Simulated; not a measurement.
# InGa₅As₆: an alloy's bands

An alloy of InAs and GaAs with 83.3 % of GaAs (InGa₅As₆, 12 atoms in one periodic arrangement; its atoms are relaxed, its cell lies between those of the end members). The parent structure has space group F4̄3m. Each dot is a level of the alloy's cell, equal ones taken together; its area is the share that it holds at that wave vector k of the small cell. Taken from a PBE calculation by the program (a plane-wave cutoff of 420 eV and 6 × 6 × 4 k-points). Zero is the highest filled state on the path.

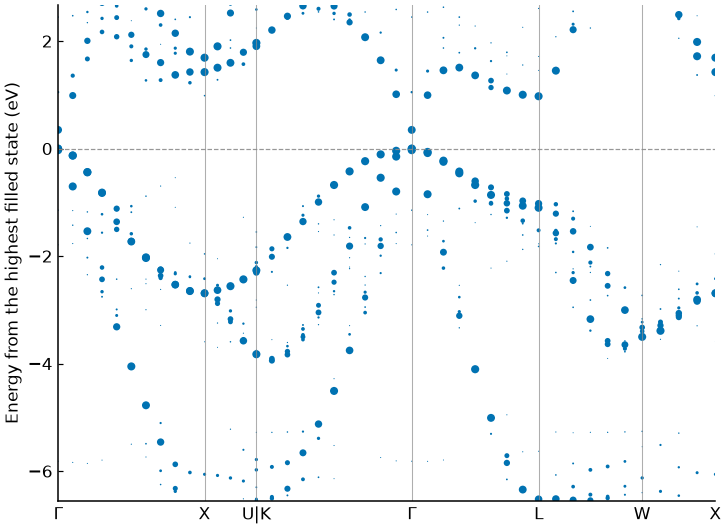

Listed are the band edges at the labelled points, among levels that hold over a fifth of a state. Levels within 0.08 eV are counted together, so the share can exceed one. Of the labelled points, Γ has the lowest empty level, at 0.35 eV.

```
point  highest filled level (eV)  small-cell states held  lowest empty level (eV)  small-cell states held 
    Γ                       0.00                    2.85                     0.35                     0.89
    X                      −2.69                    1.74                     1.42                     0.94
    U                      −2.27                    0.92                     1.90                     0.87
    K                      −2.12                    0.30                     1.97                     0.95
    L                      −1.02                    1.67                     0.97                     0.93
    W                      −3.33                    0.85                 over 2.7                        –
```

Semilocal gaps are too small as a rule, and one small cell can't show the smooth broadening of a true random alloy. At this cell the functional itself gives a pressure of 4 GPa. Spin–orbit coupling is left out; with As and In it would split and shift some states.

Cost of the run (SCF, states at listed k-points, fields at the nuclei and DOS, PBE, InGa5As6, 12 atoms, k-mesh 6×6×4, cutoff 420 eV): 65 s of wall time on 4 threads of Intel Xeon 6975P-C (Granite Rapids), shared host.
